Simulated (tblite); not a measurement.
**CH4FOSi: energy and gradient calculation**

CH4FOSi, multiplicity 4, computed with GFN2-xTB, R-SCC (tblite 0.8.0).

The geometry is that of the parent species in another charge or spin state. The geometry comes from this level: GFN2-xTB.

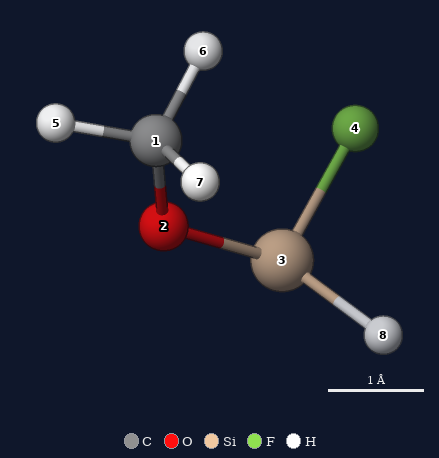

Figure 1. The structure as given in the input (ball-and-stick view, seen at a tilt; atoms are numbered from 1 in the order of the input). Bond lengths as drawn: C–H 1.09 Å, C–O 1.41 Å, F–Si 1.63 Å, H–Si 1.45 Å and O–Si 1.61 Å.

### Input (calc.py)
```python
import json
import numpy as np
from ase import Atoms
from ase.units import Bohr
from tblite.ase import TBLite
from ase.units import Debye

atoms = Atoms(["C", "O", "Si", "F", "H", "H", "H", "H"], positions=Bohr * np.array([
    [-0.387526, 2.090528, -0.280057],
    [-1.300528, -0.326129, -0.931673],
    [-0.193773, -3.071939, -0.241809],
    [2.864277, -2.960029, -0.540122],
    [-1.292592, 3.456441, -1.526615],
    [1.658518, 2.193084, -0.510075],
    [-0.872033, 2.521254, 1.678965],
    [-0.476324, -3.903192, 2.351405],
]))
start = atoms.get_positions()

atoms.calc = TBLite(method="GFN2-xTB", multiplicity=4, accuracy=0.1, verbosity=0)
print(f"Energy: {atoms.get_potential_energy():.6f} eV")
print(f"Dipole: {np.linalg.norm(atoms.get_dipole_moment()) / Debye:.4f} D")
for a, q in zip(atoms, atoms.get_charges()):
    print(f"{a.symbol}{a.index + 1} {q:+.4f}")
print("Forces (eV/angstrom):")
for a, F in zip(atoms, atoms.get_forces()):
    print(f"{a.symbol:<2} {F[0]:11.6f} {F[1]:11.6f} {F[2]:11.6f}")
json.dump(dict(energy=atoms.get_potential_energy(), forces=atoms.get_forces().tolist(), dipole=atoms.get_dipole_moment().tolist(), charges=atoms.get_charges().tolist(),
               symbols=atoms.get_chemical_symbols(), start=start.tolist(), final=atoms.positions.tolist()), open("results.json", "w"))
```

Machine: 1 thread of Intel Xeon @ 2.70GHz, 189 GiB of memory available, shared host.

Run as:
```bash
python calc.py
```

### The program's output
```
Energy: -393.178840 eV
Dipole: 4.6931 D
C1 +0.0271
O2 -0.2612
Si3 +0.2143
F4 -0.2529
H5 +0.0868
H6 +0.0391
H7 +0.0676
H8 +0.0792
Forces (eV/angstrom):
C     0.952555    1.857118   -0.058153
O    -0.319086    1.278840   -0.037139
Si   -2.495493   -4.735033   -0.525124
F     2.050296    1.298778    0.007120
H    -0.205045    0.102134    0.022343
H     0.089358   -0.037411   -0.042705
H    -0.237650    0.030820    0.021073
H     0.165065    0.204753    0.612585
```

### Key numbers

```csv
quantity,value
outcome,converged
total energy,−14.449056 hartree
largest force,5.378 eV/Å
dipole moment,4.69 D
peak memory,0.067 GiB
```

The record of the run, not the program, notes: no spin polarisation.

Time and hardware: the tblite run behind this (8 atoms in its input) took 0.27 s on one thread of Intel Xeon at 2.7 GHz. The machine was shared, so the time is rough.
